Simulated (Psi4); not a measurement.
# AlSiNH6O (SMILES O[SiH2][NH][AlH2]) at B3LYP/6-31G(d) (spherical functions)

Aim: the vertical singlet–triplet gap of AlSiNH6O at B3LYP/6-31G* (spherical functions), from 2 runs. 

The results are computed with Psi4 1.11.

2 further runs of the same task are left out: 1 that didn't finish, 1 set aside as unsound or not needed.

## Step 1: Starting point

AlSiNH6O has 10 atoms, charge 0, and is taken as a singlet. SMILES: `O[SiH2][NH][AlH2]`. The shape is that of a PBE0-D4/def2-TZVP optimisation. This is one conformer, not always the lowest.

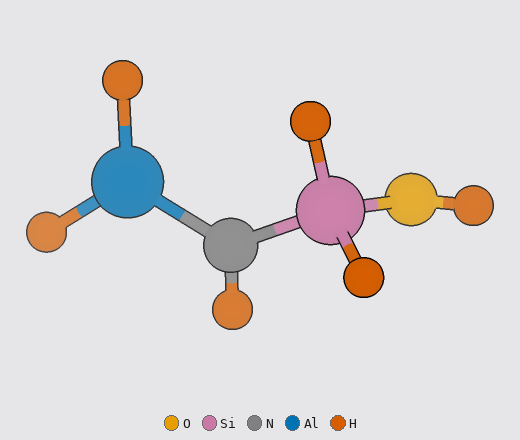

The structure, seen from a chosen angle (oxygen amber, silicon pink, nitrogen grey, aluminium blue, hydrogen orange).

## Step 2: A single-point energy at B3LYP/6-31G(d) (spherical functions)

alh6nosi.inp reads:

```
memory 2200 MB

molecule {
  O
  Si 1 1.649713
  N 2 1.710599 1 109.55935
  Al 3 1.784819 2 128.78127 1 -108.97112
  H 1 0.958065 2 117.09347 3 -154.70439
  H 2 1.485803 1 111.28787 5 87.74533
  H 2 1.491382 6 109.68107 3 -121.50782
  H 3 1.012732 2 114.66012 6 -172.29269
  H 4 1.579797 3 118.34447 8 -178.30513
  H 4 1.58314 9 124.3184 3 179.37586
  symmetry c1
  no_reorient
  no_com
}

set {
  puream true
  e_convergence 1e-09
  d_convergence 1e-08
  scf_type pk
  dft_radial_points 99
  dft_spherical_points 590
}

energy_value, wavefunction = energy("b3lyp/6-31G*", return_wfn=True)
oeprop(wavefunction, "DIPOLE", "LOWDIN_CHARGES", "MULLIKEN_CHARGES")
```

The run is started by

```console
$ psi4 -i alh6nosi.inp -o alh6nosi.out -n 1
```

alh6nosi.out:

```text
[...]
  Running in c1 symmetry.
[...]
  Nuclear repulsion =  207.762865747982545
[...]
  Multiplicity = 1
[...]
  Nalpha       = 24
  Nbeta        = 24
[...]
    Number of basis functions: 76
[...]
   @RKS iter   1:  -665.12582251031665   -2.62750e-01   1.36094e-02 DIIS/ADIIS
[...]
   @RKS iter  11:  -665.58730924363806   -6.82121e-12   8.22155e-09 DIIS
[...]
    Orbital Energies [Eh]
    ---------------------
    Doubly Occupied:
       1A    -66.140311     2A    -56.029530     3A    -19.134993
       4A    -14.302118     5A     -5.294874     6A     -4.129009
       7A     -3.654018     8A     -3.653160     9A     -3.652357
      10A     -2.685742    11A     -2.679344    12A     -2.678511
      13A     -0.997925    14A     -0.827036    15A     -0.556493
      16A     -0.482412    17A     -0.453419    18A     -0.409881
      19A     -0.367397    20A     -0.349427    21A     -0.327297
      22A     -0.303267    23A     -0.298074    24A     -0.276556
[...]
  @RKS Final Energy:  -665.58730924363806
   => Energetics <=
    Nuclear Repulsion Energy =            207.7628657479825449
    One-Electron Energy =               -1334.1917250055521436
    Two-Electron Energy =                 507.2277689439674191
    DFT Exchange-Correlation Energy =     -46.3862189300357457
    Empirical Dispersion Energy =           0.0000000000000000
    VV10 Nonlocal Energy =                  0.0000000000000000
    Total Energy =                       -665.5873092436379466
[...]
 Multipole Moments:
 ------------------------------------------------------------------------------------
     Multipole            Electronic (a.u.)      Nuclear  (a.u.)        Total (a.u.)
 ------------------------------------------------------------------------------------
 L = 1.  Multiply by 2.5417464519 to convert [e a0] to [Debye]
 Dipole X            :         -0.2851800            0.8328509            0.5476710
 Dipole Y            :         -1.6857443            1.9409121            0.2551677
 Dipole Z            :         -0.2627405            0.1449328           -0.1178078
 Magnitude           :                                                    0.6155751
[...]
  Mulliken Charges: (a.u.)
   Center  Symbol    Alpha    Beta     Spin     Total
       1     O     4.35443  4.35443  0.00000 -0.70885
       2    SI     6.61881  6.61881  0.00000  0.76238
       3     N     3.91066  3.91066  0.00000 -0.82132
       4    AL     6.28244  6.28244  0.00000  0.43513
       5     H     0.28897  0.28897  0.00000  0.42206
       6     H     0.55881  0.55881  0.00000 -0.11762
       7     H     0.56055  0.56055  0.00000 -0.12110
       8     H     0.32807  0.32807  0.00000  0.34385
       9     H     0.54592  0.54592  0.00000 -0.09185
      10     H     0.55134  0.55134  0.00000 -0.10268
[...]
```

Wall time 17 s (1 thread of AMD EPYC 7R43 (Zen 3), shared host); peak memory 1.3 GiB.

## Step 3: The triplet: energy and forces at UB3LYP/6-31G(d) (spherical functions)

alh6nosi.inp reads:

```
memory 2200 MB

molecule {
  0 3
  O     -1.817400    -0.693800    -1.056500
  Si    -0.576600     0.373900    -0.851600
  N      0.693300    -0.382300     0.009600
  Al     1.233300    -0.094800     1.686300
  H     -2.399800    -0.547900    -1.803100
  H     -1.000200     1.543800    -0.039500
  H     -0.142800     0.831300    -2.203200
  H      1.159400    -1.127800    -0.493000
  H      0.508400     1.030600     2.525200
  H      2.425400    -0.984200     2.228700
  symmetry c1
  no_reorient
  no_com
}

set {
  basis                6-31G*
  reference            uks
  puream               true
  e_convergence        1e-09
  d_convergence        1e-08
  scf_type             pk
  dft_radial_points    99
  dft_spherical_points 590
  maxiter              100
}

gradient("b3lyp")
```

The run is started by

```console
$ psi4 alh6nosi.inp alh6nosi.out -n 1
```

alh6nosi.out:

```text
[...]
  Running in c1 symmetry.
[...]
  Nuclear repulsion =  207.762866418243419
[...]
  Multiplicity = 3
[...]
  Nalpha       = 25
  Nbeta        = 23
[...]
    Number of basis functions: 76
[...]
   @UKS iter   1:  -664.88310452771179   -2.00318e-02   1.39124e-02 ADIIS/DIIS
[...]
   @UKS iter  22:  -665.38862814418621   -6.82121e-13   3.35881e-09 DIIS
[...]
   @S^2 Observed:                2.005208936E+00
[...]
    Orbital Energies [Eh]
    ---------------------
    Alpha Occupied:
       1A    -66.181418     2A    -56.009112     3A    -19.169647
       4A    -14.382306     5A     -5.337264     6A     -4.112188
       7A     -3.696539     8A     -3.695646     9A     -3.694205
      10A     -2.666557    11A     -2.664341    12A     -2.663712
      13A     -1.031975    14A     -0.906891    15A     -0.599169
      16A     -0.533068    17A     -0.500002    18A     -0.454150
      19A     -0.400558    20A     -0.383828    21A     -0.375916
      22A     -0.361263    23A     -0.330542    24A     -0.320814
      25A     -0.094344
    Alpha Virtual:
[...]
  @UKS Final Energy:  -665.38862814418621
   => Energetics <=
    Nuclear Repulsion Energy =            207.7628664182434193
    One-Electron Energy =               -1332.7212851045674142
    Two-Electron Energy =                 505.8807048860252848
    DFT Exchange-Correlation Energy =     -46.3109143438875677
    Empirical Dispersion Energy =           0.0000000000000000
    VV10 Nonlocal Energy =                  0.0000000000000000
    Total Energy =                       -665.3886281441862138
[...]
 Multipole Moments:
 ------------------------------------------------------------------------------------
     Multipole            Electronic (a.u.)      Nuclear  (a.u.)        Total (a.u.)
 ------------------------------------------------------------------------------------
 L = 1.  Multiply by 2.5417464519 to convert [e a0] to [Debye]
 Dipole X            :          1.5538473           -2.2208061           -0.6669589
 Dipole Y            :          6.4787566           -6.5734123           -0.0946557
 Dipole Z            :         -5.4810729            3.4578209           -2.0232521
 Magnitude           :                                                    2.1324499
[...]
  -Total Gradient:
     Atom            X                  Y                   Z
    ------   -----------------  -----------------  -----------------
       1       -0.002601306538     0.007461517854    -0.006136462789
       2        0.028434687941    -0.018661499687     0.007129113990
       3        0.004540190625     0.018384577947     0.044803307941
       4       -0.016796190415    -0.010804327019    -0.052468321210
       5        0.005650053982    -0.000338512330     0.007423986459
       6       -0.002090536820     0.001602202543     0.000469923875
       7       -0.006452737138     0.000108019947    -0.001122479408
       8       -0.007947525030     0.002816145388     0.005545391062
       9        0.000471749987    -0.008085807530    -0.002263354737
      10       -0.003208999637     0.007521092756    -0.003382729070
[...]
```

Wall time 54 s (1 thread of AMD EPYC 7R43 (Zen 3), shared host); peak memory 1.3 GiB.

## Step 4: Outcome

Level: B3LYP/6-31G* (spherical functions).

| quantity | value |
| --- | --- |
| singlet: total energy | -665.58731 Eh |
| singlet: dipole moment | 1.56 D |
| singlet: HOMO energy | -7.53 eV |
| singlet: LUMO energy | -0.96 eV |
| singlet: HOMO–LUMO gap | 6.57 eV |
| triplet: total energy | -665.38863 Eh |
| triplet: dipole moment | 5.42 D |
| triplet: HOMO energy (highest over α and β) | -2.57 eV |
| triplet: ⟨S²⟩ | 2.005 |
| triplet: largest force on an atom | 2.887 eV/Å |
| vertical energy of the triplet above the singlet | 5.406 eV |

What this shows: At this shape the triplet lies 5.41 eV (522 kJ/mol) above the singlet.
